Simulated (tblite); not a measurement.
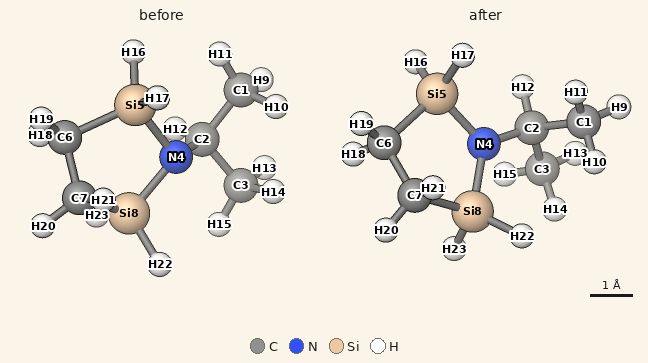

The structure of C5H15NSi2 before (left) and after (right) a relaxation, at one scale.

Style: ball-and-stick. Shown at a tilt.

All numbers below come from tblite, GFN2-xTB geometry optimisation, gas phase. 

Question: Summarise the run.

Answer: After 199 geometry steps the energy has fallen by 21.7 kcal/mol. The atom that moves furthest after the best rigid fit is H15 (1.78 Å). Largest moves by element: H 1.78 Å, C 1.11 Å, Si 0.86 Å, N 0.62 Å. Among the contacts that change: N4–Si5 1.784 → 1.735 Å, C1–H10 1.120 → 1.087 Å, Si8–H23 1.441 → 1.471 Å, N4–Si8 1.766 → 1.737 Å. Among the angles between lasting bonds that change: Si5–N4–Si8 102.5° → 116.0°, N4–C2–H12 117.0° → 107.3°, C2–N4–Si8 116.5° → 123.5°. Among other motions, torsion angles change about C7–Si8 by about 20°. Cost: 3.3 s on 1 thread of Arm Neoverse N1 (shared host).
